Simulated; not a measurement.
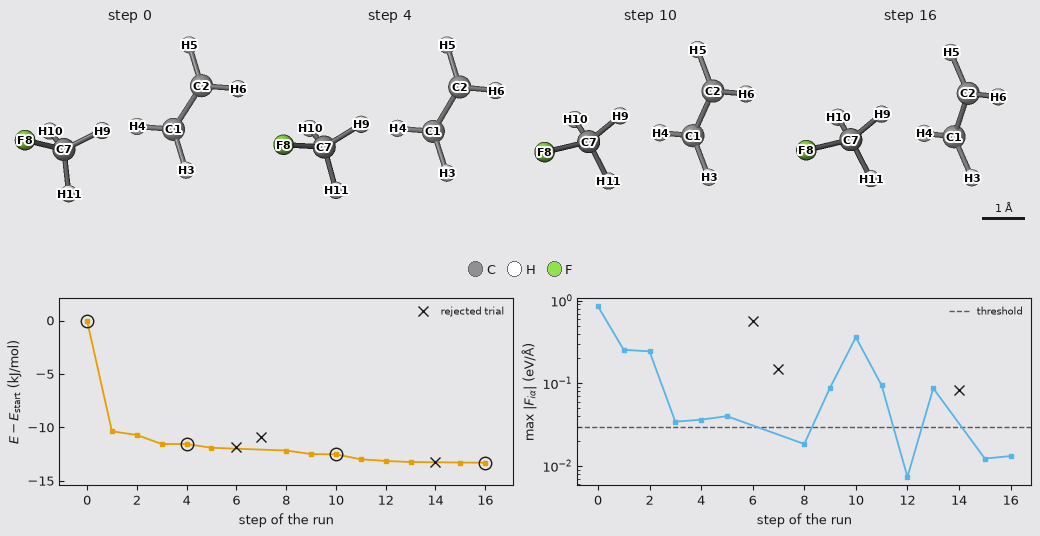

Frames of a relaxation of C₃H₇F (coarse preliminary run), marked on the history of the run. A ball-and-stick model, seen at a tilt.

Theory: RKS PBE-D4/def2-SVP. Settings: force threshold 0.03 eV/Å; at most 250 steps.

Describe the path.

The energy falls by 13.3 kJ/mol in 13 accepted moves (16 points after the start). Largest force component: 0.86 eV/Å at the start, 0.013 eV/Å at the end. The line search rejected the trial steps at points 6, 7, 14 of the run, counted from 0. The forces were under the threshold at step 8 (counted from 0), but the run went on from there. The atom that moves furthest after the best rigid fit is H11 (0.67 Å). Largest moves by element: H 0.67 Å, C 0.41 Å, F 0.26 Å. Some distances before and after: C1–C2 1.316 → 1.342 Å, C1–H3 1.078 → 1.103 Å, C7–H10 1.091 → 1.112 Å, C7–F8 1.364 → 1.378 Å. Bond angles that change, for instance: F8–C7–H10 108.0° → 110.5°, H9–C7–H10 110.7° → 108.4°, F8–C7–H9 108.3° → 110.5°. Cost: 9 s on 4 threads of Intel Xeon Platinum 8488C (shared host). From step 0 to 4: H11 moves most (0.20 Å), energy −11.6 kJ/mol. From step 4 to 10: H11 moves most (0.40 Å), energy −0.97 kJ/mol. From step 10 to 16: H6 moves most (0.23 Å), energy −0.78 kJ/mol.

Limits of the set-up: the start holds two separate molecules, 2.8 Å apart at their closest, whose relative position is a soft coordinate.
